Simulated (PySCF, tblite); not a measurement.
**1,2,2-trichloropropane (C₃H₅Cl₃): isotopologues and vibrational averages**

Aim: rotational constants, zero-point energies and shieldings of isotopologues of 1,2,2-trichloropropane (C₃H₅Cl₃) (`CC(Cl)(Cl)CCl`).

Programs: PySCF 2.14.0 with density-fitted response routines of our own, and tblite 0.8.0. All values are computed, except where a source is named. Atoms count from 0 throughout.

### 1 The starting structure

11 atoms, charge 0, multiplicity 1; geometry from: force field or distance geometry start.

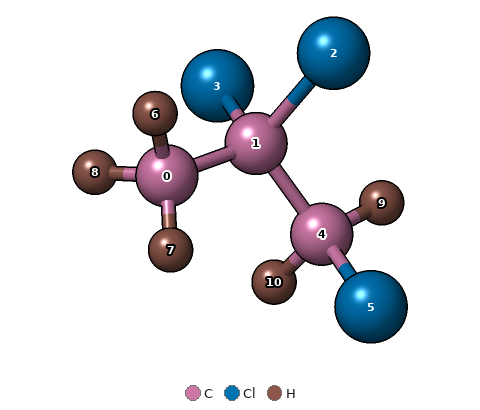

The starting geometry (carbon pink, chlorine blue, hydrogen brown), atoms numbered.

### 2 GFN2-xTB relaxation, lowest of a short conformer search

What the job is given:

```
{"job": {"xc": "GFN2-xTB", "basis": "xTB", "kind": "relax"}, "charge": 0, "multiplicity": 1}
C     -1.159200    -0.320500     0.415800
C     -0.116000     0.449400    -0.315200
Cl    -0.031800     2.152200     0.191300
Cl    -0.430200     0.457100    -2.066700
C      1.261600    -0.180900    -0.131600
Cl     1.860800    -0.338900     1.462100
H     -1.889800     0.460300     0.837000
H     -0.830600    -0.984300     1.220600
H     -1.802700    -0.910400    -0.292000
H      1.944500     0.410800    -0.788800
H      1.214800    -1.184200    -0.636400
```

Run with:

```console
OMP_NUM_THREADS=1 python ens_run.py task.json out
```

One launch serves the whole session.

Standard output:

```text
step      E/eV     max force
  0    -615.37161    3.093
  1    -615.58681    0.854
  2    -615.61749    0.462
  3    -615.63399    0.411
  4    -615.64876    0.345
  5    -615.65707    0.310
  6    -615.66238    0.191
  7    -615.66521    0.151
  8    -615.66811    0.146
  9    -615.67105    0.179
 10    -615.67354    0.123
 11    -615.67544    0.135
 12    -615.67737    0.143
 13    -615.67973    0.168
 14    -615.68206    0.159
 15    -615.68372    0.108
 16    -615.68482    0.090
 17    -615.68579    0.091
 18    -615.68706    0.136
 19    -615.68878    0.147
 20    -615.69103    0.130
 21    -615.69402    0.171
 22    -615.69816    0.222
 23    -615.70363    0.321
 24    -615.71121    0.351
 25    -615.72087    0.275
 26    -615.72803    0.192
 27    -615.73166    0.280
 28    -615.73331    0.249
 29    -615.73853    0.148
 30    -615.74186    0.172
 31    -615.74425    0.106
 32    -615.74670    0.132
 33    -615.74882    0.122
 34    -615.75006    0.090
 35    -615.75142    0.103
 36    -615.75254    0.117
 37    -615.75420    0.095
 38    -615.75526    0.076
 39    -615.75612    0.063
 40    -615.75679    0.072
 41    -615.75748    0.058
 42    -615.75793    0.058
 43    -615.75819    0.043
 44    -615.75838    0.039
 45    -615.75858    0.037
 46    -615.75877    0.037
 47    -615.75893    0.033
 48    -615.75911    0.046
 49    -615.75933    0.046
 50    -615.75955    0.049
 51    -615.75978    0.054
 52    -615.76005    0.045
 53    -615.76039    0.051
 54    -615.76081    0.059
 55    -615.76124    0.056
 56    -615.76157    0.044
 57    -615.76177    0.032
 58    -615.76186    0.028
 59    -615.76194    0.020
 60    -615.76199    0.013
 61    -615.76201    0.011
 62    -615.76202    0.012
 63    -615.76203    0.009
 64    -615.76205    0.009
 65    -615.76205    0.005
 66    -615.76206    0.003
```

The energy fell by 0.390 eV, and the atoms moved 0.35 Å (root mean square).

### 3 Tight optimisation and Hessian

What the job is given:

```
{"job": {"xc": "PBE0", "basis": "pcSseg-1", "grid": 2, "temperatures": [100, 700], "kind": "geom"}, "charge": 0, "multiplicity": 1}
C     -1.201120    -0.276193     0.431143
C     -0.103070     0.472716    -0.292388
Cl     0.083259     2.104102     0.412603
Cl    -0.557108     0.672532    -2.017800
C      1.242370    -0.234652    -0.285152
Cl     1.810134    -0.497524     1.379487
H     -2.134956     0.277011     0.373441
H     -0.928002    -0.402336     1.476419
H     -1.340076    -1.254861    -0.023221
H      1.997231     0.362050    -0.797848
H      1.153035    -1.212163    -0.760539
```

Standard output:

```text
step   0  E = -40742.6375133 eV  max force = 0.25453
step   1  E = -40742.6509171 eV  max force = 0.12865
step   2  E = -40742.6548080 eV  max force = 0.05260
step   3  E = -40742.6555110 eV  max force = 0.02353
step   4  E = -40742.6556171 eV  max force = 0.00482
step   5  E = -40742.6556207 eV  max force = 0.00179
step   6  E = -40742.6556222 eV  max force = 0.00038
step   7  E = -40742.6556222 eV  max force = 0.00038
step   8  E = -40742.6556222 eV  max force = 0.00007
harmonic wavenumbers (cm-1): 114.5 177.9 251.3 285.2 293.4 347.3 367.5 413.1 605.9 708.5 788.2 907.2 941.7 1087.1 1089.7 1208.2 1258.6 1310.6 1403.2 1456.0 1471.2 1476.0 3067.7 3109.6 3159.5 3176.8 3183.9
```

Run time: 12 min. Hardware: 1 thread of AMD EPYC 9R14, shared host; peak memory 0.75 GiB.

### 4 Displacements along the modes, parent

What the job is given:

```
{"job": {"xc": "PBE0", "basis": "pcSseg-1", "grid": 2, "temperatures": [100, 700], "kind": "vib", "mass_numbers": [12, 12, 35, 35, 12, 35, 1, 1, 1, 1, 1]}, "charge": 0, "multiplicity": 1}
C     -1.208282    -0.267935     0.435474
C     -0.104869     0.473840    -0.278135
Cl     0.069035     2.116792     0.422253
Cl    -0.535854     0.641169    -2.026667
C      1.245177    -0.229793    -0.276359
Cl     1.861275    -0.553438     1.366755
H     -2.150361     0.277393     0.341369
H     -0.956180    -0.369920     1.495189
H     -1.327163    -1.264451    -0.003431
H      1.986185     0.379643    -0.796728
H      1.142734    -1.192618    -0.783573
```

Standard output:

```text
mode    cm-1    km/mol   phi_rrr   E(+)/cm-1  E(-)/cm-1
  1    114.47     2.05      14.9      21.58      20.53
  2    177.87     3.18     -16.9      31.47      32.70
  3    251.28     1.09       9.5      45.59      44.91
  4    285.22     0.43     -26.9      62.63      64.96
  5    293.37     0.66       3.4      53.50      53.07
  6    347.32     2.40      -9.6      62.24      62.96
  7    367.47     1.51       3.6      66.59      66.33
  8    413.08     5.82     -19.6      73.73      75.09
  9    605.92    25.44      89.3     112.38     105.95
 10    708.45   103.42      85.2     130.86     124.69
 11    788.21    30.85    -168.4     136.04     148.11
 12    907.17     2.79      34.4     165.21     162.71
 13    941.66     8.70     -93.3     166.47     173.19
 14   1087.10    33.06     -38.8     194.44     197.29
 15   1089.69    51.62      12.4     196.90     196.05
 16   1208.21    18.72     -61.9     215.32     219.83
 17   1258.60     8.43      -5.0     226.65     227.02
 18   1310.62     6.40     -12.8     236.26     237.28
 19   1403.18    18.91     111.4     257.00     248.95
 20   1455.96     8.92     -51.8     260.31     264.11
 21   1471.16     5.64      58.4     266.97     262.75
 22   1475.97    10.56      -1.0     265.71     265.78
 23   3067.68     2.49   -1073.7     515.36     592.58
 24   3109.59     3.78   -1376.3     513.16     612.07
 25   3159.48     1.98    -200.3     564.06     578.46
 26   3176.81     0.50     827.9     604.75     545.28
 27   3183.88     0.05    -562.9     556.03     596.44
```

Run time: 13 min. Hardware: 1 thread of AMD EPYC 9R14, shared host; peak memory 0.75 GiB.

### 5 Displacements along the modes, 13C at atom 0

Changed since step 4:

```diff
@@ -1,2 +1,2 @@
-{"job": {"xc": "PBE0", "basis": "pcSseg-1", "grid": 2, "temperatures": [100, 700], "kind": "vib", "mass_numbers": [12, 12, 35, 35, 12, 35, 1, 1, 1, 1, 1]}, "charge": 0, "multiplicity": 1}
+{"job": {"xc": "PBE0", "basis": "pcSseg-1", "grid": 2, "temperatures": [100, 700], "kind": "vib", "mass_numbers": [13, 12, 35, 35, 12, 35, 1, 1, 1, 1, 1]}, "charge": 0, "multiplicity": 1}
 C     -1.208282    -0.267935     0.435474
```

Standard output:

```text
mode    cm-1    km/mol   phi_rrr   E(+)/cm-1  E(-)/cm-1
  1    114.09     2.04      14.6      21.50      20.47
  2    176.52     3.07     -16.5      31.24      32.44
  3    250.84     1.10       9.5      45.52      44.83
  4    284.85     0.52     -28.9      59.83      62.22
  5    290.62     0.55       1.6      53.69      53.37
  6    344.30     2.38     -10.0      61.68      62.42
  7    365.44     1.42       4.6      66.27      65.93
  8    410.28     5.64     -20.2      73.20      74.60
  9    602.15    24.66      86.7     111.61     105.36
 10    707.79   102.35      81.8     130.62     124.70
 11    787.49    31.74    -167.1     135.96     147.94
 12    902.95     2.37      37.3     164.50     161.80
 13    937.72     8.81     -84.0     166.12     172.17
 14   1079.51    50.92      -9.3     194.25     195.02
 15   1083.41    36.48      26.8     196.23     194.31
 16   1203.45    18.31     -70.8     214.15     219.29
 17   1257.43     8.68      -7.0     226.38     226.90
 18   1310.17     6.57     -13.6     236.16     237.23
 19   1391.44    17.60     105.2     254.66     247.06
 20   1455.39     9.10     -46.1     260.40     263.79
 21   1469.91     5.32      56.4     266.67     262.60
 22   1474.67    10.42       5.7     265.71     265.30
 23   3064.19     2.60   -1078.4     514.58     592.14
 24   3109.58     3.76   -1376.1     513.16     612.06
 25   3147.95     2.09    -158.6     563.45     574.85
 26   3165.08     0.57     852.4     603.55     542.32
 27   3183.86     0.04    -566.4     555.92     596.58
```

Run time: 13 min. Hardware: 1 thread of AMD EPYC 9R14, shared host; peak memory 0.76 GiB.

### 6 Vibrational averages by isotopologue

What the job is given:

```
{"job": {"xc": "PBE0", "basis": "pcSseg-1", "grid": 2, "temperatures": [100, 700], "kind": "iso"}, "charge": 0, "multiplicity": 1}
C     -1.208282    -0.267935     0.435474
C     -0.104869     0.473840    -0.278135
Cl     0.069035     2.116792     0.422253
Cl    -0.535854     0.641169    -2.026667
C      1.245177    -0.229793    -0.276359
Cl     1.861275    -0.553438     1.366755
H     -2.150361     0.277393     0.341369
H     -0.956180    -0.369920     1.495189
H     -1.327163    -1.264451    -0.003431
H      1.986185     0.379643    -0.796728
H      1.142734    -1.192618    -0.783573
```

Standard output:

```text
parent
  Be/MHz 2544.176 1255.38 1060.409
  B0/MHz 2526.912 1247.212 1054.054
  ZPE/cm-1 16829.7
  <sigma>(0 K)/ppm 145.497 79.068 580.122 551.688 119.555 811.918 28.529 28.304 29.277 26.879 27.198
13C at atom 0
  Be/MHz 2505.167 1245.75 1060.061
  B0/MHz 2488.113 1237.63 1053.713
  ZPE/cm-1 16785.5
  <sigma>(0 K)/ppm 145.518 79.077 580.169 551.740 119.557 811.947 28.531 28.307 29.280 26.879 27.198
```

Rotational constants (MHz) at equilibrium and in the ground state:

| isotopologue | Be | B0 | zero-point change (cm⁻¹) |
| --- | --- | --- | --- |
| parent | 2544.2, 1255.4, 1060.4 | 2526.9, 1247.2, 1054.1 | 0.0 |
| 13C at atom 0 | 2505.2, 1245.8, 1060.1 | 2488.1, 1237.6, 1053.7 | -44.2 |

Shieldings of the first species (ppm): at equilibrium, the vibrational parts at 0 K, and the averages:

| atom | equilibrium | anharmonic | harmonic | 0 K | 100 K | 700 K |
| --- | --- | --- | --- | --- | --- | --- |
| C0 | 149.88 | -0.10 | -4.29 | 145.50 | 145.45 | 143.80 |
| C1 | 82.69 | -2.13 | -1.49 | 79.07 | 78.99 | 75.92 |
| Cl2 | 604.47 | -5.50 | -18.84 | 580.12 | 579.55 | 552.37 |
| Cl3 | 576.20 | -5.48 | -19.03 | 551.69 | 550.82 | 519.43 |
| C4 | 123.50 | -1.39 | -2.56 | 119.56 | 119.51 | 117.89 |
| Cl5 | 834.44 | -4.35 | -18.17 | 811.92 | 811.63 | 797.93 |
| H6 | 29.20 | 0.00 | -0.68 | 28.53 | 28.53 | 28.36 |
| H7 | 28.98 | 0.02 | -0.69 | 28.30 | 28.31 | 28.20 |
| H8 | 29.96 | 0.00 | -0.68 | 29.28 | 29.27 | 29.04 |
| H9 | 27.53 | -0.14 | -0.51 | 26.88 | 26.88 | 26.73 |
| H10 | 27.84 | -0.14 | -0.50 | 27.20 | 27.19 | 27.04 |

Isotope effects on the shieldings at 0 K (ppb; positive means more shielded):

| atom | 13C at atom 0 |
| --- | --- |
| C0 | 22 |
| C1 | 8 |
| Cl2 | 47 |
| Cl3 | 52 |
| C4 | 2 |
| Cl5 | 28 |
| H6 | 2 |
| H7 | 3 |
| H8 | 3 |
| H9 | 0 |
| H10 | 0 |

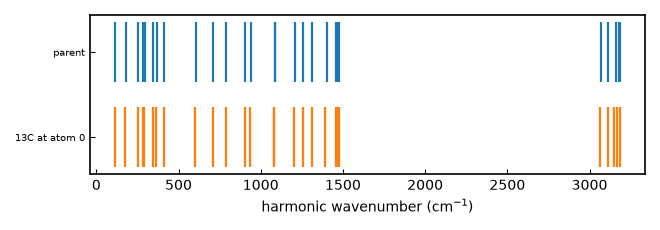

Harmonic wavenumbers of each isotopologue.

### 7 Results

| quantity | value |
| --- | --- |
| point group | C1 |
| B0 of the first species | 2526.9, 1247.2, 1054.1 MHz |
| zero-point energy | 16830 cm⁻¹ |
| zero-point change of σ(Cl3) | -24.51 ppm |

**Reading.** Zero-point motion changes the shielding of Cl3 most, by -24.51 ppm. The largest secondary isotope effect is 52 ppb on Cl3, 2 bonds from the change (13C at atom 0). The job flags a low mode; perturbation theory is less sure for low modes. Internal rotors are held in one well.
